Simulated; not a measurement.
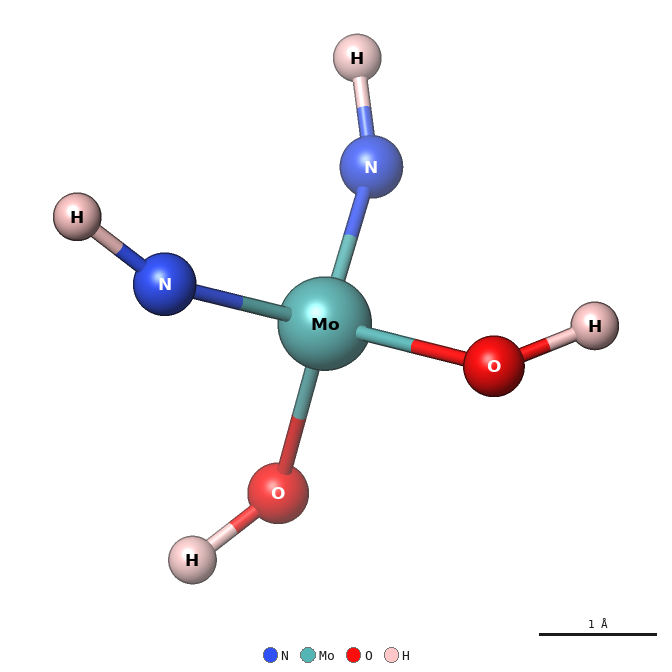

Atoms fade into the background with distance from the viewer. The species is neutral and a spin singlet. Computed geometry: PBE0-D4/def2-TZVP optimisation. Masses are those of the most abundant isotopes; constants are for the rigid equilibrium geometry.

Q: Classify the rotor and give the rotational constants (GHz).

A: An asymmetric top (C2): A = 3.69, B = 3.30, C = 3.17 GHz. Ray's parameter κ is −0.51, nearer the prolate limit.

A run of the PBE0-D4/def2-TZVP relaxation behind this (9 atoms in its input) took 23 s of wall time on 4 threads of Arm Neoverse V1. The host was shared with other jobs. The program was a development build.
